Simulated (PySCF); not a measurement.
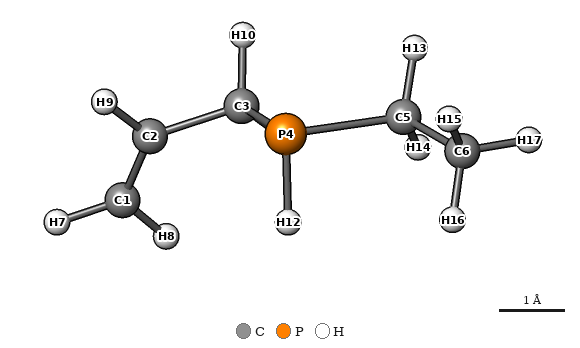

Starting structure of C5H11P. A ball-and-stick model, seen at a tilt.

The start comes from GFN2-xTB. Its atoms were then displaced at random by about 0.01 Å.

All numbers below come from PBE0-D3(BJ)/def2-SVP geometry optimisation, gas phase in PySCF.

```xyz
17

C     3.1673   -0.2363   -0.9020
C     2.4024   -0.2386    0.1864
C     0.9859   -0.7345    0.2279
P    -0.1415    0.7050    0.4871
C    -1.7509   -0.1848    0.0013
C    -2.9043    0.8098   -0.1509
H     4.1623    0.1706   -0.9083
H     2.7910   -0.5782   -1.8526
H     2.7975    0.1543    1.1414
H     0.8667   -1.4069    1.1000
H     0.7377   -1.2665   -0.6737
H     0.0525    1.2663   -0.7699
H    -2.0050   -0.8839    0.7980
H    -1.6093   -0.7370   -0.9066
H    -3.0688    1.3437    0.7763
H    -2.6835    1.5385   -0.9288
H    -3.8164    0.2903   -0.4071
```

**Where does the relaxation end?**

The atom that moves furthest after the best rigid fit is H7 (0.18 Å). By element the largest moves are H 0.18 Å, C 0.09 Å, P 0.09 Å. Some distances before and after: P4–H12 1.390 → 1.431 Å, P4–C5 1.902 → 1.863 Å, C5–H14 1.072 → 1.103 Å, C3–P4 1.847 → 1.873 Å. Among the angles between lasting bonds that change: C3–P4–C5 96.7° → 99.7°, C5–P4–H12 94.4° → 97.2°, C2–C3–P4 108.8° → 111.0°. After 5 geometry steps the energy has fallen by 3.17 kcal/mol.

Final geometry:

```xyz
17

C     3.2527   -0.2355   -0.8622
C     2.4252   -0.2494    0.1847
C     1.0105   -0.7238    0.1565
P    -0.1800    0.7005    0.4051
C    -1.7869   -0.1627    0.0274
C    -2.9464    0.8141   -0.1080
H     4.2725    0.1471   -0.7718
H     2.9415   -0.6068   -1.8445
H     2.7806    0.1424    1.1461
H     0.8254   -1.4183    0.9947
H     0.7893   -1.2617   -0.7794
H     0.0126    1.2910   -0.8836
H    -1.9706   -0.8543    0.8677
H    -1.6882   -0.7841   -0.8782
H    -3.0832    1.4057    0.8106
H    -2.7811    1.5226   -0.9355
H    -3.8905    0.2851   -0.3109
```

After the run, drawn alike:

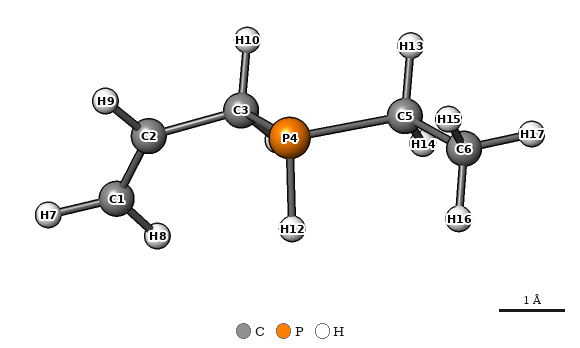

Time and hardware: the PBE0-D3(BJ)/def2-SVP geometry optimisation behind this (17 atoms in its input) took 24 s of wall time on one thread of AMD EPYC 9R45, with a peak memory of 0.66 GiB. The host was shared with other jobs.
